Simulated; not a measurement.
# How well the gap of ZrSe2/ZrSe2 (1T multilayer) can be computed

The study climbs from cheap functionals to G0W0 on ZrSe2/ZrSe2 (1T multilayer) and then asks what each convergence step is worth.

Program: an electronic-structure code. Level of theory: density functionals, hybrids, G0W0, plane waves, PAW. Results are calculated unless marked as measured.

**1. Set-up**

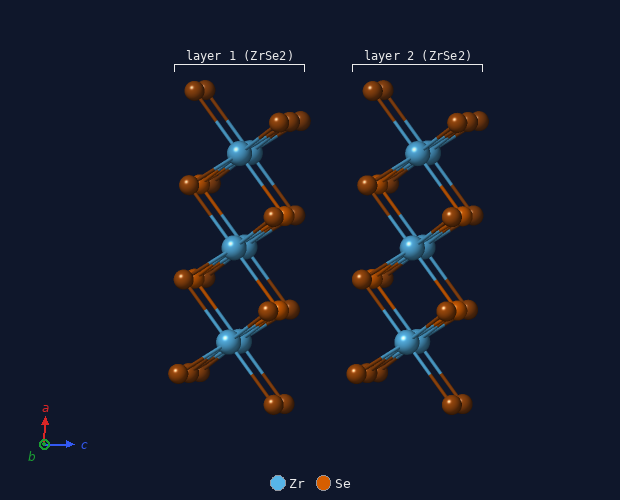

Start, viewed from the side, with the c axis across the page; zirconium blue, selenium orange. 2×1×1 cells are drawn. Some periodic images of atoms are drawn too.

The cell holds 6 atoms: 2 Zr and 4 Se. Its edges and angles: a = 3.790 Å, b = 3.790 Å, c = 46.000 Å, α = 90.0°, β = 90.0°, γ = 120.0°. Regions: layer 1 (ZrSe2), 3 atoms (1 Zr and 2 Se); layer 2 (ZrSe2), 3 atoms (1 Zr and 2 Se). Vacuum lies along c.

Coordinates:

```cif
data_structure
_symmetry_space_group_name_H-M 'P 1'
_symmetry_Int_Tables_number 1
_cell_length_a 3.7900
_cell_length_b 3.7900
_cell_length_c 46.0000
_cell_angle_alpha 90.000
_cell_angle_beta 90.000
_cell_angle_gamma 120.000
_cell_volume 572.23
loop_
_atom_site_label
_atom_site_type_symbol
_atom_site_fract_x
_atom_site_fract_y
_atom_site_fract_z
_atom_site_occupancy
Zr1 Zr 0.00000 0.00000 0.43196 1
Se2 Se 0.33333 0.66667 0.46630 1
Se3 Se 0.66667 0.33333 0.39761 1
Zr4 Zr 0.00000 0.00000 0.56804 1
Se5 Se 0.33333 0.66667 0.60239 1
Se6 Se 0.66667 0.33333 0.53370 1
```

The start is a generated structure, not a measured one. The default PAW set here is soft_2. Its files were made with PBE. The Coulomb interaction is cut off across the vacuum.

**2. Relaxing the structure**

Gaps follow bond lengths, so the structure is brought to rest first.

This step: DFT, LDA, plane waves, PAW.

Contents of input.yaml:

```yaml
crystal:
  lattice:
    - [3.79, 0.0, 0.0]
    - [-1.895, 3.2822362803, 0.0]
    - [0.0, 0.0, 46.0]
  atoms:
    - { symbol: Zr, position: [0.0, 0.0, 0.4319565218] }
    - { symbol: Se, position: [0.3333333333, 0.6666666667, 0.4663043478] }
    - { symbol: Se, position: [0.6666666667, 0.3333333333, 0.3976086956] }
    - { symbol: Zr, position: [0.0, 0.0, 0.5680434782] }
    - { symbol: Se, position: [0.3333333333, 0.6666666667, 0.6023913044] }
    - { symbol: Se, position: [0.6666666667, 0.3333333333, 0.5336956522] }
  periodic: [true, true, false]
kpoints:
  mp_grid: { grid: [6, 6, 1] }
hamiltonian:
  xc: lda
scf:
  occupations: { method: fermi_dirac, width: 0.02 }
relax:
  f_tol: 0.01
  max_steps: 100
  cell: {}
output:
  write_density: true
  write_potential: true
  elf: true
  volumetric_format: npy
```

Started as:

```bash
> dft run input.yaml --threads 4 --pin off --max-ram 17510MiB --backend cpu --events-out ev --progress --plain --runs-dir out
```

Numbers of over 12 decimals in the logs are rounded to 6 here.

The program printed:

```text
Engine: dft, aarch64-unknown-linux-gnu
Pseudopotentials: kind: paw
Pseudopotential: Zr, paw, valence charge 12, recommended cutoff 420 eV (normal), Zr.paw
Pseudopotential: Se, paw, valence charge 16, recommended cutoff 420 eV (normal), Se.paw
Functional definition: SPW92
  exchange = slater_x
  correlation = pw_c
Crystal: 6 atoms, lattice volume = 572.225 Å³
Basis set: ecut = 420 eV, 11205 PW (Γ)
Bands: 53, of which v1, the nominal top of the filled ones, is band 44 counted from 1 (43 counted from 0)
Symmetry: 12 space group operations
Space group: P-3m1 (ITA 164), of the structure as read, at distance tolerance 8.3e-5 Å
k-points: 7 of 36
Non-local potential: Zr, projectors of the file, l = 0: 3, l = 1: 2, l = 2: 2, l = 3: 2
Non-local potential: Se, projectors of the file, l = 0: 2, l = 1: 2, l = 2: 3, l = 3: 1
PAW form: soft (Blöchl's): semilocal exchange-correlation on the pseudo side does not see the compensation charge
PAW frozen core: Zr, regenerated for the run's functional, and the local potential with it (the file was generated under x = pbe(κ = 0.804, μ = 0.219515), c = pbe(β = 0.066725))
PAW frozen core: Se, regenerated for the run's functional, and the local potential with it (the file was generated under x = pbe(κ = 0.804, μ = 0.219515), c = pbe(β = 0.066725))
PAW one-centre angular grid: Zr, 590 points (default); XC on 64 Gauss nodes
PAW one-centre angular grid: Se, 590 points (default); XC on 64 Gauss nodes
Initial density: superposition of atomic densities (neutral atoms: chi_scale 0, normalization atom), corrected by the library's trained network
Initial wavefunctions: pseudopotential atomic-orbital guess
Functional: x = slater, c = lda
SCF iter   1: F=—  HF=-29695.725600 eV  |F-HF|=—  |Δ(HF+E_count)|=         —  Δρ=2.40e-3  dr2=2.32e-2  ethr=1.77e-3  ⟨swp⟩=12.4  Hψ=1735  notcnv=0
preconditioner: auto → Resta (q_TF=auto, 1.997 Å⁻¹)  ε∞=2.4  [insulator: Δε(μ)=0.329 eV  Ē_g=7.544 eV  σ=0.020 eV  W_gap=1.00  n_scr=82 (ndim 8)  ℏωp=8.8 eV  f_vac=0.720  D(μ)=0.00/eV (n_scr^D=0)  ε∞_Penn≈2.4  vacuum switching on, ρ_ref=4.1e-3 e/Å³]
SCF iter   2: F=—  HF=-29695.718694 eV  |F-HF|=—  |Δ(HF+E_count)|=   6.91e-3  Δρ=1.36e-3  dr2=2.34e-2  ethr=2.64e-5  ⟨swp⟩=3.9  Hψ=994  notcnv=0  defer=21
SCF iter   3: F=—  HF=-29695.717723 eV  |F-HF|=—  |Δ(HF+E_count)|=   9.71e-4  Δρ=8.85e-4  dr2=1.27e-2  ethr=2.64e-5  ⟨swp⟩=2.7  Hψ=517  notcnv=0  defer=21
SCF iter   4: F=—  HF=-29695.716914 eV  |F-HF|=—  |Δ(HF+E_count)|=   8.09e-4  Δρ=2.40e-4  dr2=4.93e-4  ethr=1.45e-5  ⟨swp⟩=2.6  Hψ=506  notcnv=0  defer=21
SCF iter   5: F=—  HF=-29695.716850 eV  |F-HF|=—  |Δ(HF+E_count)|=   6.36e-5  Δρ=8.66e-5  dr2=7.04e-5  ethr=5.60e-7  ⟨swp⟩=3.6  Hψ=701  notcnv=0  defer=21
[...]
WARN: The output density's exchange-correlation potential varies sharply where the density is thin. Do not read a vacuum level from v_tot or v_xc, or from such a field of the output density. On a cell that repeats whose density bears no net charge and no dipole along the vacuum's axis use v_es (v_loc + v_h of the components); under efield.dipole_correction with no amplitude use v_es + v_field, which holds any externa [...]
SCF converged after 7 iterations
Free energy (F): -29695.836424 eV
Harris-Foulkes:  -29695.836424 eV  (|F-HF|=1.53e-10)
Internal energy: -29695.836012 eV  (E = F + TS)
E sigma→0 (E₀):  -29695.836218 eV
Entropy (-TS):   -0.000412 eV (-0.069 meV/atom)
Fermi energy:    -5.557842 eV
--- Per-component energies (eV) ---
  E_band       = -3071.585553
  E_kinetic    = 1148.256738
  E_local      = -463597.907475  (includes V_loc(G=0)·N_el)
  E_nonlocal   = -2193.517342
  E_hartree    = 230829.944574
  E_xc         = -738.817382
  E_vxc        = -779.627405  (∫ρ·V_xc dr)
  E_paw        = -13003.515174  (= ΣΔE_a)
  E_vpaw       = 691.321729  (= ΣTr[D̂ρ^β])
  E_aug_tail   = -0.002376  (compensation charges beyond the density's cutoff)
  E_ewald      = 217850.112173
  E_core_change = 9.610251  (= ΣΔE_core)
  E_smearing   = -0.000412  (= −TS)
  E_closure    = 0.000000  (closes the sum)
  Σ components = -29695.836424   (vs F -29695.836424, Δ=0.00e0)
--- Forces (eV/Å), atoms counted from 1 ---
  atom   1  Zr    -0.00000000     0.00000000     0.00059206
  atom   2  Se     0.00000000     0.00000000     0.00027425
  atom   3  Se     0.00000000    -0.00000000     0.00082862
  atom   4  Zr    -0.00000000    -0.00000000    -0.00059206
  atom   5  Se    -0.00000000     0.00000000    -0.00082862
  atom   6  Se     0.00000000    -0.00000000    -0.00027425
  max |Σ_I F_I| component: 9.40e-18 eV/Å
--- 2D stress c σ (N/m, compression-positive) ---
       -0.000479      -0.000000       0.000000
       -0.000000      -0.000479       0.000000
        0.000000       0.000000      -0.000000
  P = ½ c Tr σ = -0.0005 N/m
--- Band table (eV; the first three rows and the last of 7) ---
  k-point 0: bands = [... 40 lower, -5.7856, -5.7856, -5.6382, -5.6382, -4.6841, -4.6841, -4.6612, -4.6612, ... 5 higher]
  k-point 1: bands = [... 40 lower, -6.7753, -6.5328, -6.3602, -6.1215, -4.7425, -4.7243, -3.8701, -3.8408, ... 5 higher]
  k-point 2: bands = [... 40 lower, -7.3195, -6.9497, -6.7319, -6.6588, -5.2661, -5.1549, -3.2718, -3.1997, ... 5 higher]
  k-point 6: bands = [... 40 lower, -8.0490, -7.8459, -7.8459, -7.5998, -3.8721, -3.8369, -3.4485, -3.4485, ... 5 higher]
  the weakly bound empty levels are not read free of the cell's end (no_gap_told)
--- Relaxed structure (6 steps of the walk, 5 accepted, 1 SCFs on fresh bases) ---
  F+E_penalty+E_count = -29695.83642368 eV   max|allowed force component| = 8.286e-4 eV/Å   (the final SCF, on the basis selected at the relaxed cell)
  cell:  # Å, volume = 549.0596 Å³
    - [3.712492, 0, 0]
    - [-1.856246, 3.215112, 0]
    - [0, 0, 46.0]
  atoms:
    - { symbol: Zr, position: [0, 0, 0.435319] }
    - { symbol: Se, position: [0.333333, 0.666667, 0.469502] }
    - { symbol: Se, position: [0.666667, 0.333333, 0.401303] }
    - { symbol: Zr, position: [0, 0, 0.564681] }
    - { symbol: Se, position: [0.333333, 0.666667, 0.598697] }
    - { symbol: Se, position: [0.666667, 0.333333, 0.530498] }
```

The job ended after 24 s (4 threads of Arm Neoverse V1, shared host; peak memory 1.1 GiB; 94 s of CPU time).

Relaxation path:

```csv
step,energy less that of the first step (eV),largest force component (eV/Å),volume (Å³)
1,0.0000,0.4967,572.23
2,0.0162,0.8793,547.32
3,-0.1135,0.1276,548.77
4,-0.1201,0.0112,549.35
5,-0.1204,0.0226,549.11
6,-0.1205,0.0009,549.06
7*,-0.1195,0.0008,549.06
```

Relaxation steps marked * repeat the geometry before them on a plane-wave basis chosen anew for their cell, so energy and pressure can jump there. Relaxation step 2 was tried and not accepted.

Forces are held to the 12 operations that the run works with; a distortion that breaks them can't arise in this run.

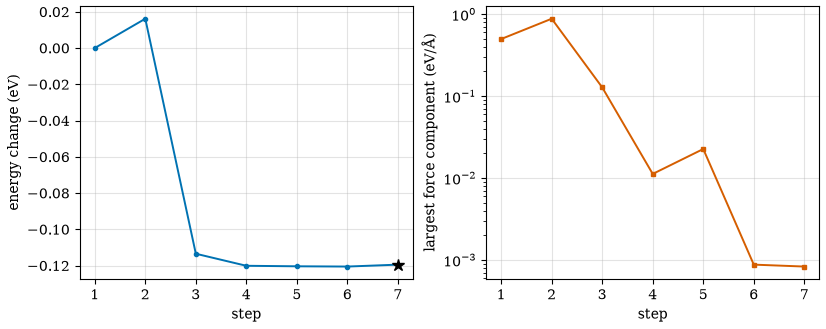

Energy and largest force along the relaxation. Stars mark steps on a basis chosen anew.

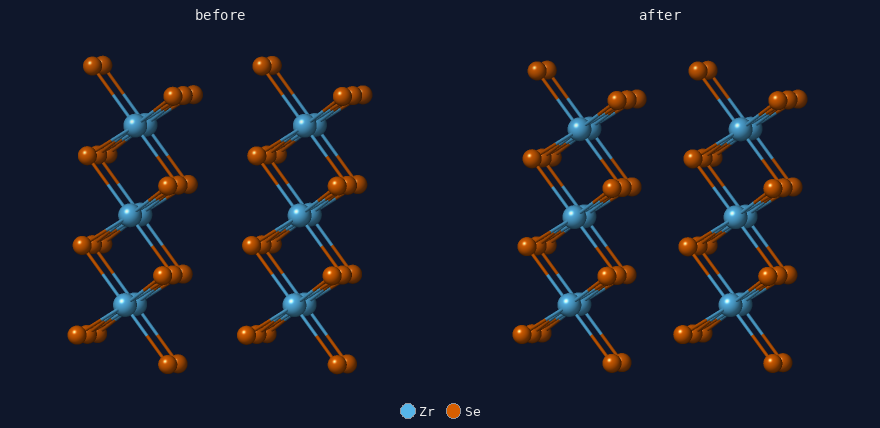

Before and after, at one scale.

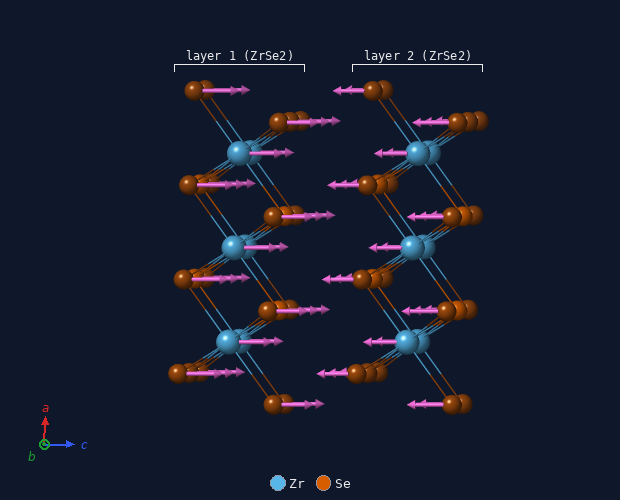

Displacements in the relaxation, exaggerated, measured against the changing cell; the longest in the cell stands for 0.17 Å. 2×1×1 cells are drawn. Some periodic images of atoms are drawn too.

```csv
cell as run,before,after,change
a (Å),3.790,3.712,-2.0 %
b (Å),3.790,3.712,-2.0 %
```

The atoms that moved most (Å, along periodic axes as changes of fractional coordinates times the final cell, across vacuum about the mean position):

```
atom     dx     dy      dz  length
 Se3  0.000  0.000   0.170   0.170
 Se5  0.000  0.000  -0.170   0.170
 Zr4  0.000  0.000  -0.155   0.155
 Zr1  0.000  0.000   0.155   0.155
 Se2  0.000  0.000   0.147   0.147
 Se6  0.000  0.000  -0.147   0.147
```

The relaxed structure:

```xyz
6
Lattice="3.7125 0.0000 0.0000 -1.8562 3.2151 0.0000 0.0000 0.0000 46.0000" Properties=species:S:1:pos:R:3
Zr    0.0000    0.0000   20.0247
Se    0.0000    2.1434   21.5971
Se    1.8562    1.0717   18.4600
Zr    0.0000    0.0000   25.9753
Se    0.0000    2.1434   27.5400
Se    1.8562    1.0717   24.4029
```

**3. LDA bands**

The cheap functional maps the bands first; the places of the edges decide which points the dearer methods must see.

The cell differs from the one that the last finished run ended in (c 46.000 → 41.400 Å).

Contents of input.yaml:

```yaml
crystal:
  lattice:
    - [3.7124920231, 0.0, 0.0]
    - [-1.8562460115, 3.2151124033, 0.0]
    - [0.0, 0.0, 41.4]
  atoms:
    - { symbol: Zr, position: [0.0, 0.0, 0.4281324749] }
    - { symbol: Se, position: [0.3333333333, 0.6666666667, 0.4661134961] }
    - { symbol: Se, position: [0.6666666667, 0.3333333333, 0.3903370596] }
    - { symbol: Zr, position: [0.0, 0.0, 0.5718675251] }
    - { symbol: Se, position: [0.3333333333, 0.6666666667, 0.6096629404] }
    - { symbol: Se, position: [0.6666666667, 0.3333333333, 0.5338865039] }
  periodic: [true, true, false]
kpoints:
  mp_grid: { grid: [6, 6, 1] }
  band_path:
    path:
      - [0, 0, 0]
      - [0.5, 0, 0]
      - [0.3333333333333, 0.3333333333333, 0]
      - [0, 0, 0]
    npoints: 10
hamiltonian:
  xc: lda
scf:
  occupations: { method: fermi_dirac, width: 0.02 }
  n_extra_bands: 6
output:
  eigenvalues: true
  forces: true
  stress: true
  write_density: true
  write_potential: true
  elf: true
  volumetric_format: npy
```

The program printed:

```text
[...]
Crystal: 6 atoms, lattice volume = 494.154 Å³
Basis set: ecut = 420 eV, 9715 PW (Γ)
Bands: 50, of which v1, the nominal top of the filled ones, is band 44 counted from 1 (43 counted from 0)
Symmetry: 12 space group operations
[...]
k-points: 7 of 36
[...]
SCF iter   1: F=—  HF=-29695.854329 eV  |F-HF|=—  |Δ(HF+E_count)|=         —  Δρ=2.60e-3  dr2=3.07e-2  ethr=1.77e-3  ⟨swp⟩=10.6  Hψ=1656  notcnv=0
[...]
SCF iter   8: F=-29695.836434 eV  HF=-29695.836434 eV  |F-HF|=5.65e-9  |Δ(HF+E_count)|=   1.96e-7  Δρ=2.12e-6  dr2=3.32e-8  ethr=1.14e-10  ⟨swp⟩=18.3  Hψ=3510  notcnv=0
SCF 1 converged in 8 iterations: F = -29695.836434 eV  dr2 = 3.32e-8
[...]
NSCF: frozen V_eff on 31 k-points
[...]
SCF converged after 8 iterations
Free energy (F): -29695.836434 eV
[...]
Internal energy: -29695.836022 eV  (E = F + TS)
E sigma→0 (E₀):  -29695.836228 eV
Entropy (-TS):   -0.000412 eV (-0.069 meV/atom)
Fermi energy:    -5.557964 eV
[...]
--- Forces (eV/Å), atoms counted from 1 ---
  atom   1  Zr     0.00000000    -0.00000000     0.00061618
  atom   2  Se     0.00000000    -0.00000000     0.00029878
  atom   3  Se    -0.00000000     0.00000000     0.00075298
  atom   4  Zr    -0.00000000     0.00000000    -0.00061618
  atom   5  Se     0.00000000    -0.00000000    -0.00075298
  atom   6  Se    -0.00000000     0.00000000    -0.00029878
  max |Σ_I F_I| component: 1.86e-17 eV/Å
--- 2D stress c σ (N/m, compression-positive) ---
       -0.000197       0.000000       0.000000
        0.000000      -0.000197       0.000000
        0.000000       0.000000       0.000000
  P = ½ c Tr σ = -0.0002 N/m
--- Band table (eV; the first three rows and the last of 7) ---
  k-point 0: bands = [... 40 lower, -5.7858, -5.7858, -5.6383, -5.6383, -4.6842, -4.6842, -4.6613, -4.6613, ... 2 higher]
  k-point 1: bands = [... 40 lower, -6.7755, -6.5329, -6.3604, -6.1217, -4.7426, -4.7244, -3.8702, -3.8409, ... 2 higher]
  k-point 2: bands = [... 40 lower, -7.3196, -6.9498, -6.7320, -6.6589, -5.2662, -5.1550, -3.2719, -3.1998, ... 2 higher]
  k-point 6: bands = [... 40 lower, -8.0491, -7.8460, -7.8460, -7.6000, -3.8722, -3.8370, -3.4486, -3.4486, ... 2 higher]
```

The job ended after 7.8 s (4 threads; peak memory 1 GiB; 30 s of CPU time).

Reading the cycles: dr2 is the Hartree energy of the density residual (eV), the measure of convergence; HF is the Harris–Foulkes estimate of the energy, which meets the free energy F at convergence.

Numbers from this step:

```
filled bands                    : 44
gap                             : 0.1689 eV
valence top at                  : Γ
conduction bottom at            : M
least direct gap                : 0.9541 eV
cell height                     : 41.4 Å
thickness between outer atoms   : 9.080 Å
ionisation potential (top face) : 5.638 eV
electron affinity (top face)    : 5.469 eV
```

The gap is indirect, with the least direct gap 0.79 eV higher.

Electronic bands along the path, in eV, zero at the top of the highest nominally filled band:

```csv
point,band 41,band 42,band 43,band 44,band 45,band 46,band 47,band 48
Γ,-0.15,-0.15,0.00,0.00,0.95,0.95,0.98,0.98
M,-2.06,-1.30,-1.29,-1.03,0.17,0.30,2.61,2.62
K,-2.41,-2.21,-2.21,-1.96,1.77,1.80,2.19,2.19
Γ,-0.15,-0.15,0.00,0.00,0.95,0.95,0.98,0.98
```

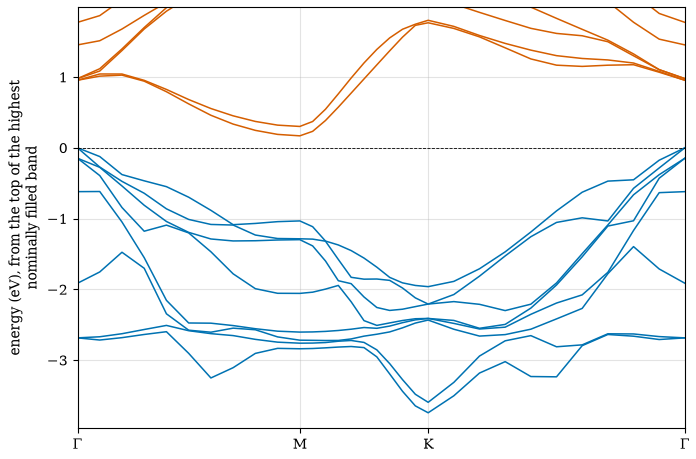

Electronic bands along the path; lines of filled and empty bands in two colours.

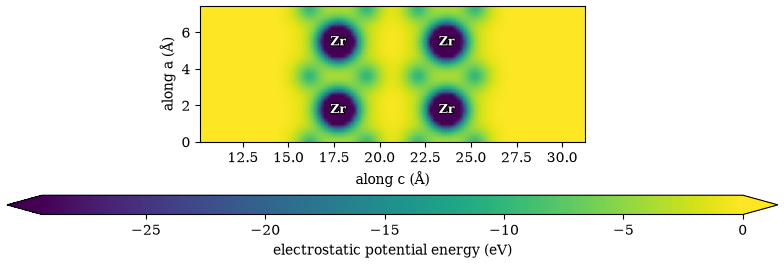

Electrostatic potential energy in the ca plane at fractional y = 0.000, with atoms of Zr within 0.2 Å of it. With pseudopotentials it is smooth inside the atoms' cores, unlike the true potential. The map starts off the cell's origin, so that atoms lie inside it. The far vacuum is left out of the map.

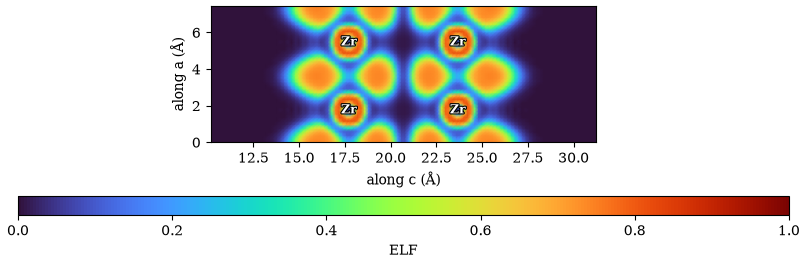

ELF in the ca plane at fractional y = 0.000, with atoms of Zr within 0.2 Å of it. It is the smooth field of the valence electrons, not physical close to the nuclei. The map starts off the cell's origin, so that atoms lie inside it. The far vacuum is left out of the map.

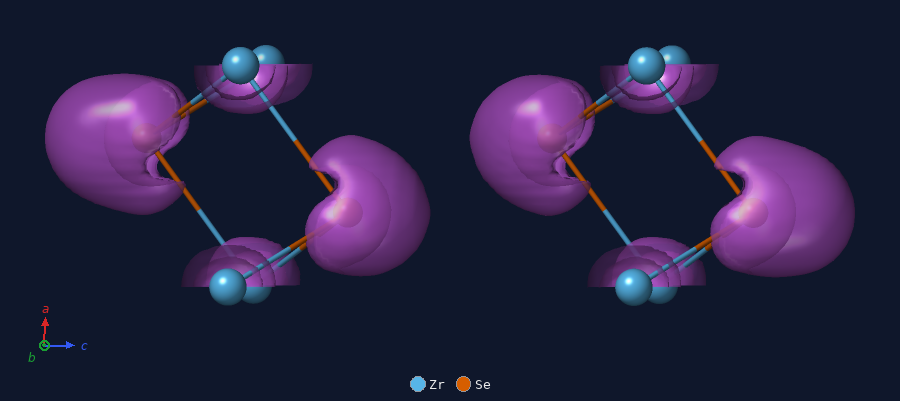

Surface of ELF = 0.78.

**4. LDA+SOC**

The many-body steps leave out spin-orbit coupling, so its effect is taken from a two-component run, with twice the bands.

This step: DFT, LDA with spin-orbit coupling, plane waves, PAW.

input.yaml, the sections that differ from step 3:

```yaml
kpoints:
  mp_grid: { grid: [6, 6, 1] }
  band_path:
    path: [[0.0, 0.0, 0.0], [0.5, 0.0, 0.0], [0.3333333333, 0.3333333333, 0.0]]
    npoints: 1
scf:
  occupations: { method: fermi_dirac, width: 0.02 }
  n_extra_bands: 12
magnetization:
  noncollinear: true
  spin_orbit: true
output:
  eigenvalues: true
  forces: true
  stress: true
# crystal, hamiltonian: as in step 3
```

The program printed:

```text
[...]
non-collinear run that drives no moment, with spin-orbit: no starting moment large enough to seed its density (crystal.atoms[].spin), no starting occupations that ask for one, no magnetisation constraint and no magnetic field, so the semilocal B_xc is pinned to zero
Crystal: 6 atoms, lattice volume = 494.154 Å³
Basis set: ecut = 420 eV, 9715 PW (Γ)
[...]
k-point 1: bands = [... 84 lower, -6.3889, -6.3889, -6.0768, -6.0768, -4.7366, -4.7366, -4.7193, -4.7193, ... 8 higher]
  k-point 2: bands = [... 84 lower, -6.8287, -6.8287, -6.5673, -6.5673, -5.2602, -5.2602, -5.1501, -5.1501, ... 8 higher]
  k-point 6: bands = [... 84 lower, -7.8166, -7.8166, -7.5975, -7.5975, -3.8654, -3.8654, -3.8308, -3.8308, ... 8 higher]
[key lines of the parts left out:]
SCF converged after 11 iterations
Magnetization: |M| = 0.0000 μB,  M = (+0.0000, +0.0000, +0.0000) μB
Free energy (F): -29698.104312 eV
Fermi energy:    -5.490174 eV
P = ½ c Tr σ = -0.2109 N/m
```

Run time: 42 s. Hardware: 4 threads; peak memory 3 GiB; 2.8 min of CPU time.

Numbers from this step:

| Quantity | Value |
| --- | --- |
| gap | 0.01564 eV |
| valence top at | Γ |
| conduction bottom at | M |
| least direct gap | 0.7982 eV |
| ionisation potential (top face) | 5.479 eV |
| electron affinity (top face) | 5.464 eV |

The gap by band count is 0.02 eV. The coupling has all but closed it or inverted the bands, so the difference from LDA may be no measure of the shift.

(Continued in part 2 of 2.)

[Paths, hosts, dates, memory and timing lines, banners, echoed tables and standing remarks are left out of the program output.]

[Logs are printed without paths, hosts, clocks, repeated set-up lines and the standing remarks that a program may print on its own settings, such as how far it seeks lower states.]

[Runs of the session that timed out or met a known fault of the program may be left out.]

[Cells called generated may have been cut or substituted from an entry of the Crystallography Open Database or the Materials Project.]

[Hosts, paths, dates, database ids (printed as entryN), source tags and the programs' standing remarks are cut or masked in the printed files.]
